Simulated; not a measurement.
System: RbGdO$_{2}$, space group R-3m (No. 166), 4 atoms in the cell, NaFeO2 type.

```cif
data_structure
_symmetry_space_group_name_H-M 'R-3m:H'
_symmetry_Int_Tables_number 166
_cell_length_a 3.5638
_cell_length_b 3.5638
_cell_length_c 19.4069
_cell_angle_alpha 90.000
_cell_angle_beta 90.000
_cell_angle_gamma 120.000
_cell_volume 213.46
loop_
_atom_site_label
_atom_site_type_symbol
_atom_site_symmetry_multiplicity
_atom_site_Wyckoff_symbol
_atom_site_fract_x
_atom_site_fract_y
_atom_site_fract_z
_atom_site_occupancy
Rb1 Rb 3 b 0.33333 0.66667 0.16667 1
Gd1 Gd 3 a 0.00000 0.00000 0.00000 1
O1 O 6 c 0.00000 0.00000 0.26670 1
```

Computed with an electronic-structure code: DFT LDA+U, spin-orbit coupling, plane waves, PAW, Ueff = 3 eV on Gd f, 6×6×6 k mesh, 420 eV cutoff, Gaussian smearing of 0.05 eV.

How will the Gd f shell be filled?

Counting eigenvalues over 0.6 as filled, Gd has 7 filled f states (f⁷); the eigenvalues sum to 7.1.

The run is magnetic, with a net spin moment of 6.9 μB a cell, so time reversal doesn't pair the spinor levels. Start of the run: spin-orbit coupling, direction held. Such runs often end in metastable states, so this need not be the lowest one. The atoms aren't at rest in this cell (largest force 1.8 eV/Å), so the relaxed material can differ. Moments were held by a constraint, so this isn't a free state. The cell is at −9 GPa in this functional.

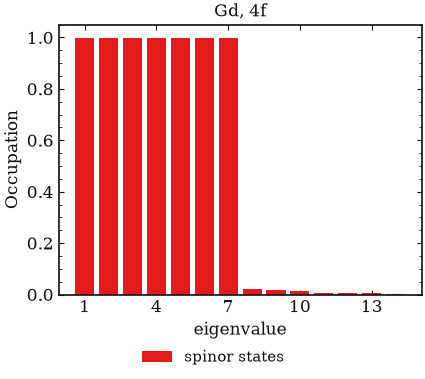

Eigenvalues of the local occupation matrix of the f shell (Löwdin-orthogonalised atomic projectors).

Timing: the run behind this (4 atoms in its input) took 2.3 min on 4 threads of Arm Neoverse V1, with a peak memory of 1.6 GiB. The command was `dft run input.yaml --threads 4 --pin off --max-ram 6144MiB --backend cpu --events-out ev --progress --plain --runs-dir out`. The host was shared with other jobs. The program was a development build.
